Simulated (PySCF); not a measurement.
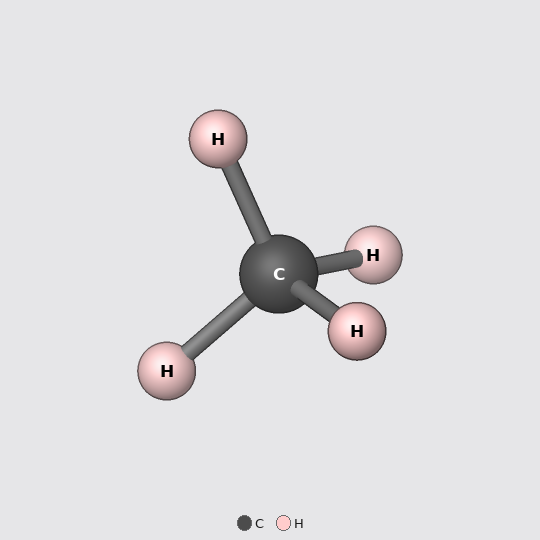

The geometry was computed by an optimisation with PBE0-D4/def2-TZVP. No frequency run is at hand to confirm it as a minimum. Properties computed with RHF-CCSD(T), frozen core/def2-TZVPP, density fitting (PySCF 2.14.0).

> What is the T1 diagnostic?

0.007.

Cost: the CCSD(T)/def2-TZVPP run behind this (5 atoms in its input) took 5.1 s of wall time on 4 threads of AMD EPYC 7B13. The host was shared, so the time is rough.
